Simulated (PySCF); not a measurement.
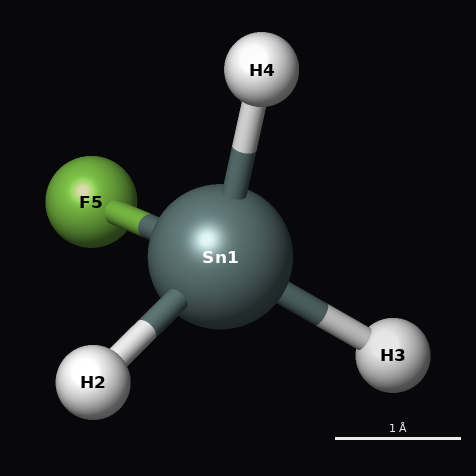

Computed geometry: PBE0-D4/def2-TZVP optimisation. No frequency run is at hand to confirm it as a minimum.

Give these bond angles: H2–Sn1–H3, H2–Sn1–F5.

```
    angle  degrees
H2–Sn1–H3    113.8
H2–Sn1–F5    104.7
```

Cost: the PBE0-D4/def2-TZVP relaxation behind this (5 atoms in its input) took 26 s of wall time on 4 threads of Arm Neoverse V2. The host was shared, so the time is rough.
